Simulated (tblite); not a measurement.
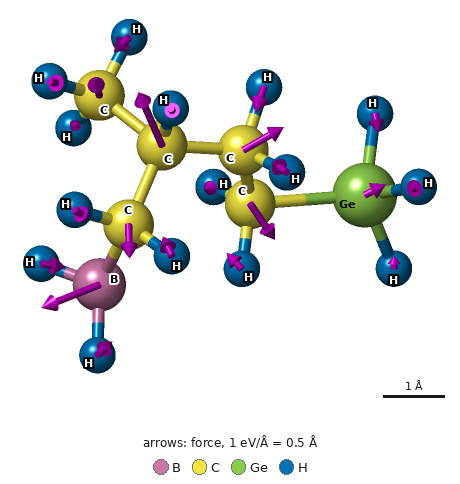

Starting geometry of C5H15BGe with the computed forces as purple arrows. Style: ball-and-stick. Shown at a tilt.

These are results of GFN2-xTB geometry optimisation, gas phase in tblite 0.8.0, not measurements. 

What follows when this structure is relaxed?

Answer. It isn't relaxed: the largest force vector, on a C atom, is 2.71 eV/Å. The final displacements have little in common with the starting forces (cosine between the two patterns 0.16). The atom that moves furthest after the best rigid fit is an H atom (1.08 Å). Largest moves by element: H 1.08 Å, B 0.41 Å, Ge 0.31 Å, C 0.23 Å. Among the contacts that change: Ge–H 1.567 → 1.495 Å, C–C 1.481 → 1.534 Å, C–H 1.135 → 1.094 Å, C–C 1.503 → 1.541 Å. Bond angles that change, for instance: C–C–Ge 105.0° → 112.6°, H–C–H 116.1° → 108.6°, C–C–H 116.7° → 110.4°. The energy falls by 0.853 eV in 130 geometry steps.

Run time: the GFN2-xTB geometry optimisation behind this (22 atoms in its input) took 1 s of wall time on one thread of Arm Neoverse V1, with a peak memory of 0.18 GiB. The host was shared with other jobs.
